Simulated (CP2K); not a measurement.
## Near-edge X-ray absorption of N-methylpyrrole by TDDFT

Wanted: line positions and strengths at the C K edge of N-methylpyrrole.

Calculated with CP2K 2026.2; linear-response TDDFT with core-valence separation, all-electron GAPW.

## (1) The structure

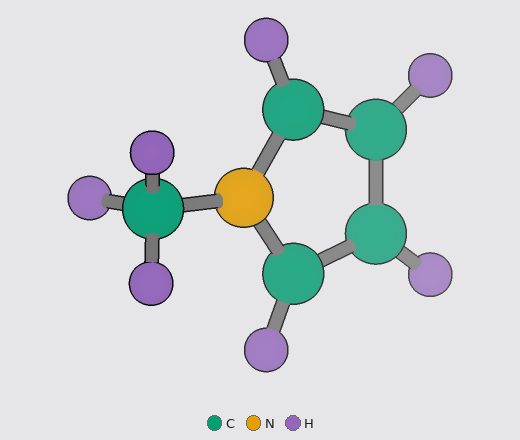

Start, viewed tilted; carbon teal, nitrogen orange, hydrogen purple.

Bond lengths: C1–N2 1.444 Å, N2–C3 1.369 Å, C3–C4 1.378 Å, C4–C5 1.415 Å, N2–C6 1.369 Å, C5–C6 1.378 Å, C1–H7 1.093 Å, C1–H8 1.093 Å, C1–H9 1.093 Å, C3–H10 1.082 Å, C4–H11 1.082 Å, C5–H12 1.082 Å, C6–H13 1.082 Å. Angles: C1–N2–C3 125.2°, C1–N2–C6 125.2°, C3–N2–C6 109.6°, N2–C1–H7 109.1°, N2–C1–H8 108.1°, N2–C1–H9 109.1°, H7–C1–H8 110.5°, H7–C1–H9 109.6°, H8–C1–H9 110.5°, N2–C3–C4 107.8°, N2–C3–H10 121.4°, C4–C3–H10 130.8°, C3–C4–C5 107.4°, C3–C4–H11 125.7°.

## (2) Relaxing the start structure

The start structure is a rough guess, built from the bonding pattern.

run.inp reads:

```
&GLOBAL
  PROJECT mol
  RUN_TYPE GEO_OPT
  PRINT_LEVEL LOW
  PREFERRED_DIAG_LIBRARY SCALAPACK
&END GLOBAL
&MOTION
  &GEO_OPT
    OPTIMIZER BFGS
    MAX_ITER 60
    MAX_FORCE 6.0E-4
    MAX_DR 6.0E-3
    RMS_DR 3.0E-3
  &END GEO_OPT
&END MOTION
&FORCE_EVAL
  &DFT
    BASIS_SET_FILE_NAME BASIS_MOLOPT_UZH
    POTENTIAL_FILE_NAME POTENTIAL_UZH
    CHARGE 0
    &MGRID
      CUTOFF 320
      REL_CUTOFF 40
    &END MGRID
    &SCF
      EPS_SCF 1.0E-6
      MAX_SCF 60
    &END SCF
    &XC
      &XC_FUNCTIONAL PBE
      &END XC_FUNCTIONAL
    &END XC
  &END DFT
  &SUBSYS
    &CELL
      ABC 12 12 12
      PERIODIC XYZ
    &END CELL
    &TOPOLOGY
      &CENTER_COORDINATES
      &END CENTER_COORDINATES
    &END TOPOLOGY
    &COORD
      C     1.859400    0.016100    0.251400
      N     0.428000    0.004000    0.058000
      C    -0.353500   -1.119700    0.019400
      C    -1.657400   -0.720700   -0.180200
      C    -1.658300    0.692100   -0.265500
      C    -0.354900    1.113800   -0.115500
      H     2.146100    0.947700    0.746000
      H     2.334700   -0.057300   -0.729700
      H     2.142600   -0.833700    0.877900
      H     0.073400   -2.107300    0.135000
      H    -2.514500   -1.376900   -0.256700
      H    -2.516200    1.333300   -0.420400
      H     0.070700    2.108800   -0.119600
    &END COORD
    &KIND C
      BASIS_SET TZV2P-MOLOPT-PBE-GTH-q4
      POTENTIAL GTH-PBE-q4
    &END KIND
    &KIND N
      BASIS_SET TZV2P-MOLOPT-PBE-GTH-q5
      POTENTIAL GTH-PBE-q5
    &END KIND
    &KIND H
      BASIS_SET TZV2P-MOLOPT-PBE-GTH-q1
      POTENTIAL GTH-PBE-q1
    &END KIND
  &END SUBSYS
&END FORCE_EVAL
```

Launch:

```console
$ OMP_NUM_THREADS=2 cp2k.psmp -i run.inp -o run.out
```

Numbers of over 12 decimals in the logs are rounded to 6 here.

Output:

```text
 [... set-up and first SCF ...]
    15 DIIS/Diag.  0.43E-06    1.2     0.00000038       -42.5295296236 -5.61E-13
  *** SCF run converged in    15 steps ***
  Electronic density on regular grids:        -32.0000000001       -0.0000000001
  Core density on regular grids:               31.9999999977       -0.0000000023
  Total charge density on r-space grids:       -0.0000000024
  Total charge density g-space grids:          -0.0000000024
  Overlap energy of the core charge distribution:               3.35278e-06
[...]
Total charge density on r-space grids:       -0.0000000023
  Total charge density g-space grids:          -0.0000000023
  Overlap energy of the core charge distribution:               2.99657e-06
  Self energy of the core charge distribution:               -101.350217
  Core Hamiltonian energy:                                     31.730383
  Hartree energy:                                              40.842638
  Exchange-correlation energy:                                -13.753617
  Total energy:                                               -42.530809
 ENERGY| Total FORCE_EVAL ( QS ) energy [hartree]            -42.530809
```

It took 2.9 min on 2 threads of Intel Xeon Platinum 8559C (Emerald Rapids), shared host; peak memory 0.99 GiB.

The optimisation converged. Bond lengths (Å): C1–N2 1.453, N2–C3 1.380, N2–C6 1.379, C3–C4 1.385, C4–C5 1.424, C5–C6 1.386, C–H 1.084 to 1.100.

## (3) C K edge, PBEh(45%), aug-cc-pVDZ

One atom of each bonding pattern is excited: C1 (bonded to N and 3 H), C3 (bonded to C, N and H), counted 2 times and C4 (bonded to 2 C and H), counted 2 times.

run.inp reads:

```
&GLOBAL
  PROJECT mol
  RUN_TYPE ENERGY
  PRINT_LEVEL LOW
  PREFERRED_DIAG_LIBRARY SCALAPACK
&END GLOBAL
&FORCE_EVAL
  &DFT
    BASIS_SET_FILE_NAME EMSL_BASIS_SETS
    POTENTIAL_FILE_NAME POTENTIAL
    AUTO_BASIS RI_XAS MEDIUM
    CHARGE 0
    &MGRID
      CUTOFF 300
      REL_CUTOFF 50
      NGRIDS 5
    &END MGRID
    &QS
      METHOD GAPW
    &END QS
    &POISSON
      PERIODIC NONE
      PSOLVER WAVELET
    &END POISSON
    &SCF
      SCF_GUESS ATOMIC
      EPS_SCF 1.0E-07
      MAX_SCF 60
    &END SCF
    &XC
      &XC_FUNCTIONAL
        &HYB_GGA_XC_PBEH
          _BETA 0.45
        &END HYB_GGA_XC_PBEH
      &END XC_FUNCTIONAL
      &HF
        FRACTION 0.45
        &MEMORY
          MAX_MEMORY 6000
        &END MEMORY
      &END HF
    &END XC
    &XAS_TDP
      &DONOR_STATES
        DEFINE_EXCITED BY_INDEX
        ATOM_LIST 1 3 4
        STATE_TYPES 1s 1s 1s
        N_SEARCH 6
        LOCALIZE
      &END DONOR_STATES
      TAMM_DANCOFF T
      N_EXCITED 30
      GRID C 150 200
      &KERNEL
        RI_REGION 3
        &XC_FUNCTIONAL
          &HYB_GGA_XC_PBEH
            _BETA 0.45
          &END HYB_GGA_XC_PBEH
        &END XC_FUNCTIONAL
        &EXACT_EXCHANGE
          FRACTION 0.45
        &END EXACT_EXCHANGE
      &END KERNEL
    &END XAS_TDP
    &LOCALIZE
    &END LOCALIZE
  &END DFT
  &SUBSYS
    &CELL
      ABC 13 13 13
      PERIODIC NONE
    &END CELL
    &TOPOLOGY
      &CENTER_COORDINATES
      &END CENTER_COORDINATES
    &END TOPOLOGY
    &COORD
      C     1.866098    0.021412    0.238184
      N     0.418256    0.011461    0.112812
      C    -0.364277   -1.122579    0.042741
      C    -1.671278   -0.731971   -0.197173
      C    -1.678036    0.688897   -0.285647
      C    -0.375283    1.119622   -0.093499
      H     2.188473    0.948776    0.726556
      H     2.356636   -0.051882   -0.744052
      H     2.187866   -0.825752    0.856426
      H     0.075306   -2.105221    0.175828
      H    -2.523765   -1.396480   -0.288644
      H    -2.536401    1.329269   -0.457398
      H     0.056406    2.114448   -0.086134
    &END COORD
    &KIND C
      BASIS_SET aug-cc-pVDZ
      POTENTIAL ALL
    &END KIND
    &KIND N
      BASIS_SET aug-cc-pVDZ
      POTENTIAL ALL
    &END KIND
    &KIND H
      BASIS_SET aug-cc-pVDZ
      POTENTIAL ALL
    &END KIND
  &END SUBSYS
&END FORCE_EVAL
```

Output:

```text
[banner, memory and clock lines left out]
 [... set-up lines ...]
 [... banner ...]
 TOTAL NUMBERS AND MAXIMUM NUMBERS
  Total number of            - Atomic kinds:                                   3
                             - Atoms:                                         13
                             - Shell sets:                                    83
                             - Shells:                                        89
                             - Primitive Cartesian functions:                151
                             - Cartesian basis functions:                    213
                             - Spherical basis functions:                    201
  Maximum angular momentum of the orbital basis functions:                     2
 SCF PARAMETERS         Density guess:                                    ATOMIC
                        max_scf:                                              60
                        max_scf_history:                                       0
                        max_diis:                                              4
                        eps_scf:                                        1.00E-07
                        eps_scf_history:                                0.00E+00
                        eps_diis:                                       1.00E-01
                        eps_eigval:                                     1.00E-05
                        level_shift [a.u.]:                             0.000000
                        Mixing method:                           DIRECT_P_MIXING
                        No outer SCF
 Extrapolation method: initial_guess
 Number of electrons:                                                         44
 Number of occupied orbitals:                                                 22
 Number of molecular orbitals:                                                22
 Number of orbital functions:                                                201
 Number of independent orbital functions:                                    201
 SCF WAVEFUNCTION OPTIMIZATION
  Step     Update method      Time    Convergence         Total energy    Change
     1 P_Mix/Diag. 0.40E+00   17.5     1.49357796      -251.2264114096 -2.51E+02
     2 P_Mix/Diag. 0.40E+00    3.5     0.75926949      -250.1869069147  1.04E+00
     3 P_Mix/Diag. 0.40E+00    3.3     0.41254926      -249.7149387843  4.72E-01
     4 P_Mix/Diag. 0.40E+00    3.4     0.22630495      -249.4898371880  2.25E-01
     5 P_Mix/Diag. 0.40E+00    3.3     0.12641164      -249.3763032327  1.14E-01
     6 P_Mix/Diag. 0.40E+00    3.3     0.07114140      -249.3161415613  6.02E-02
     7 DIIS/Diag.  0.27E-02    3.4     0.06063075      -249.2829942018  3.31E-02
     8 DIIS/Diag.  0.23E-03    3.3     0.00085976      -249.2376663759  4.53E-02
     9 DIIS/Diag.  0.15E-03    3.3     0.00037752      -249.2376667248 -3.49E-07
    10 DIIS/Diag.  0.13E-03    3.3     0.00034678      -249.2376667199  4.87E-09
    11 DIIS/Diag.  0.51E-04    3.3     0.00013653      -249.2376667413 -2.14E-08
    12 DIIS/Diag.  0.54E-05    3.3     0.00000590      -249.2376667468 -5.43E-09
    13 DIIS/Diag.  0.19E-05    3.3     0.00000186      -249.2376667468 -5.50E-11
    14 DIIS/Diag.  0.84E-06    3.3     0.00000104      -249.2376667468 -7.93E-12
    15 DIIS/Diag.  0.60E-06    3.4     0.00000026      -249.2376667468 -2.84E-12
    16 DIIS/Diag.  0.16E-06    3.4     0.00000012      -249.2376667468  1.42E-13
    17 DIIS/Diag.  0.35E-07    3.4     0.00000004      -249.2376667468  0.00E+00
  *** SCF run converged in    17 steps ***
  Electronic density on regular grids:        -32.7763871326       11.2236128674
  Core density on regular grids:               44.0000000000       -0.0000000000
  Hard and soft densities (Lebedev):         -243.9064117098     -232.6827985099
  Total Rho_soft + Rho1_hard - Rho1_soft      -44.0000003325
  Total charge density (r-space):              -0.0000003325
  Total Rho_soft + Rho0_soft (g-space):        -0.0000004010
  Overlap energy of the core charge distribution:               1.02164e-05
  Self energy of the core charge distribution:               -203.236628
  Core Hamiltonian energy:                                    -40.613784
  Hartree energy:                                              79.863868
  Exchange-correlation energy:                                 -8.418119
  Hartree-Fock Exchange energy:                               -15.744822
  GAPW| Exc from hard and soft atomic rho1:                   -12.207919
  GAPW| local Eh = 1 center integrals:                        -48.880274
  Total energy:                                              -249.237667
  !===========================================================================!
  !                              XAS TDP                                      !
  !    Starting TDDFPT driven X-rays absorption spectroscopy calculations     !
  !===========================================================================!
  # Create and initialize the XAS_TDP environment
 LOCALIZE| The spread relative to a set of orbitals is computed
 LOCALIZE| Orbitals to be localized: Those with index between          1 and        6
 LOCALIZE| Spread defined by the Berry phase operator
 LOCALIZE| Optimal unitary transformation generated by Jacobi algorithm
  XAS_TDP| Reference calculation: Restricted Closed-Shell Kohn-Sham
  XAS_TDP| Tamm-Dancoff Approximation (TDA): On
  XAS_TDP| Transition Dipole Representation: VELOCITY
  XAS_TDP| EPS_PGF_XAS: 1.0E-05 (= EPS_PGF_ORB)
  XAS_TDP| EPS_FILTER: 1.0E-10
  XAS_TDP| Radial Grid(s) Info: Kind,  na,  nr
                                   C, 150, 200
  XAS_TDP| RI Region's Radius:  3.00 Ang
  XAS_TDP| XC Kernel Functional(s) used for the kernel:
 [... set-up lines ...]
  XAS_TDP| Exact Exchange Kernel: Yes
  EXACT_EXCHANGE| Scale: 0.450
  EXACT_EXCHANGE| Potential : Coulomb
  EXACT_EXCHANGE| EPS_SCREENING: 1.0E-08
  XAS_TDP| Overlap matrix occupation:  1.00
  # Localizing core orbitals for better identification
    Spread Functional     sum_in -w_i ln(|z_in|^2)    sum_in w_i(1-|z_in|^2)
                          sum_in w_i(1-|z_in|^2)/n
    Initial Spread (Berry) :                 4.3606386437        4.1476891870
                                             0.6912815312
    Localization by iterative Jacobi rotation
    Localization  for spin   1 converged in      3 iterations
    Spread Functional     sum_in -w_i ln(|z_in|^2)    sum_in w_i(1-|z_in|^2)
                          sum_in w_i(1-|z_in|^2)/n
    Total Spread (Berry) :                   0.5631100769        0.5625274050
                                             0.0937545675
  # Diagonalize localized MOs wrt the KS matrix in the subspace of each excited
    atom for better donor state identification.
  # Assign the relevant subset of the    6  lowest energy MOs to excited atoms
                    Associated    Associated        Distance to   MO spread (Ang^2)
  Spin  MO index    atom index     atom kind    MO center (Ang)   -w_i ln(|z_ij|^2)
     1         2             1             C          8.404E-05           2.756E-02
     1         4             3             C          1.020E-04           2.757E-02
     1         5             4             C          1.706E-05           2.757E-02
  # Integrating the xc kernel on the atomic grids ...
      Excited atom, natoms in RI_REGION:
                 1                    9
                 3                    9
                 4                    8
  # Computing the RI 3-center Coulomb integrals ...
  # Computing the RI 3-center Exchange integrals for batch    1(/   2) of 2 atoms of kind: C
  # Start of calculations for donor state of type 1s for atom   3 of kind C
    The following localized MO(s) have been associated with the donor state(s)
    based on the overlap with the components of a minimal STO basis:
                                             Spin   MO index     overlap(sum)
                                                1          4          0.98898
    The next best overlap for spin 1 is 0.00000 for MO with index    1
    Mulliken population analysis retricted to the associated MO(s) yields:
                                                  Spin  MO index     charge
                                                     1         4      0.989
    Calculations done:
    First singlet XAS excitation energy (eV):                282.608767
  # Start of calculations for donor state of type 1s for atom   4 of kind C
    The following localized MO(s) have been associated with the donor state(s)
    based on the overlap with the components of a minimal STO basis:
                                             Spin   MO index     overlap(sum)
                                                1          5          0.98025
    The next best overlap for spin 1 is 0.00000 for MO with index    1
    Mulliken population analysis retricted to the associated MO(s) yields:
                                                  Spin  MO index     charge
                                                     1         5      0.979
    Calculations done:
    First singlet XAS excitation energy (eV):                282.201593
  # Computing the RI 3-center Exchange integrals for batch    2(/   2) of 1 atoms of kind: C
  # Start of calculations for donor state of type 1s for atom   1 of kind C
    The following localized MO(s) have been associated with the donor state(s)
    based on the overlap with the components of a minimal STO basis:
                                             Spin   MO index     overlap(sum)
                                                1          2          0.99554
    The next best overlap for spin 1 is 0.00000 for MO with index    1
    Mulliken population analysis retricted to the associated MO(s) yields:
                                                  Spin  MO index     charge
                                                     1         2      0.996
    Calculations done:
    First singlet XAS excitation energy (eV):                284.766426
  !===========================================================================!
  !     End of TDDFPT driven X-rays absorption spectroscopy calculations      !
  !===========================================================================!
 ENERGY| Total FORCE_EVAL ( QS ) energy [hartree]           -249.237667
```

Wall time 91 s (2 threads); peak memory 2.1 GiB; 2.6 min of CPU time.

201 basis functions. The leading line of an atom is its first one with 35 % of the strongest within 2.5 eV of its lowest line over the strength cut. The first lines with a strength over 0.0015, states within 0.01 eV together:

```tsv
atom	energy (eV)	states	strength, one atom
C1 (bonded to N and 3 H)	284.77	1	0.0093
	285.19	1	0.0178
	285.50	1	0.0254
	285.74	1	0.0129
	286.56	1	0.0056
	286.62	1	0.0037
	286.69	1	0.0048
C3 (bonded to C, N and H), 2 alike	282.61	1	0.0493
	284.49	1	0.0101
	285.30	1	0.0031
	285.68	1	0.0041
	285.97	1	0.0022
	286.05	1	0.0024
	286.54	1	0.0051
C4 (bonded to 2 C and H), 2 alike	282.20	1	0.0485
	283.81	1	0.0076
	284.12	1	0.0042
	284.37	1	0.0017
	285.36	1	0.0032
	285.76	1	0.0016
	285.90	1	0.0015
```

On this uncorrected scale the thresholds (GW2X ionisation energy less its shift, from the run below) lie at C1 287.1, C3 286.3 and C4 285.3 eV; lines above them are discretised continuum.

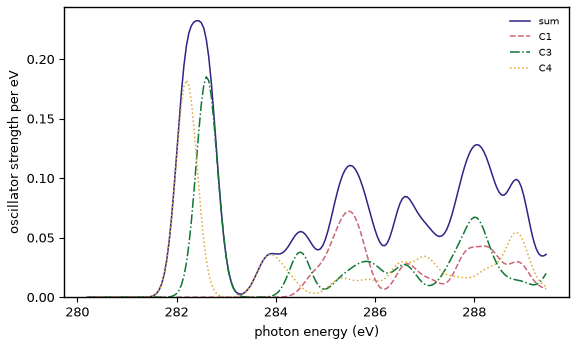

The C K spectrum of all atoms, Gaussian full width 0.5 eV.

(Continued in part 2 of 2.)

[Banner, clock and machine lines of the logs are left out without a mark of their own.]

[Logs are printed without paths, hosts, clocks, repeated set-up lines and the standing remarks that a program may print on its own settings, such as how far it seeks lower states.]

[Hosts, paths, dates, database ids (printed as entryN), source tags and the programs' standing remarks are cut or masked in the printed files.]
